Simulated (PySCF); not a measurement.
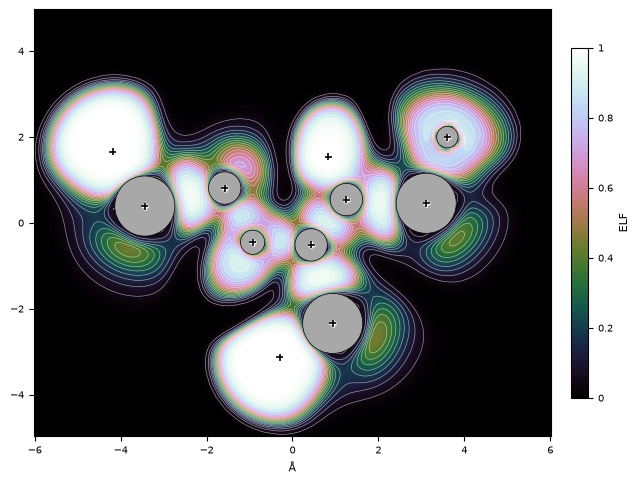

The ELF on a plane through atoms (crosses mark nuclei in the plane; grey discs cover the cores).

Method: PBE0/pcSseg-1, SCF density, gas phase, non-relativistic (PySCF).

Candidates:
A. C6H7P (SMILES P#CC1=CCCC1)
B. C3H11FOSi3 (SMILES F[SiH2]/C=C(\[SiH3])OC[SiH3])
C. C7H14NP (SMILES CC(C)CPCCC#N)

**Which candidate gave the map?**

Candidate B: C3H11FOSi3 on the plane of atoms C4, O6 and C7, which holds F, Si, C, O and H. C–C (1.34 Å): the ELF peaks at about 0.95 between the atoms; a short, multiple covalent bond. C–O (1.36 Å): the ELF peaks at about 0.90 between the atoms: a polar covalent bond.

Cost: 3 timed runs behind this (PBE0/pcSseg-1 NMR shielding) took 44 s to 1.7 min of wall time each, on one thread of Arm Neoverse V1 or Intel Xeon Platinum 8488C. Shared hosts.
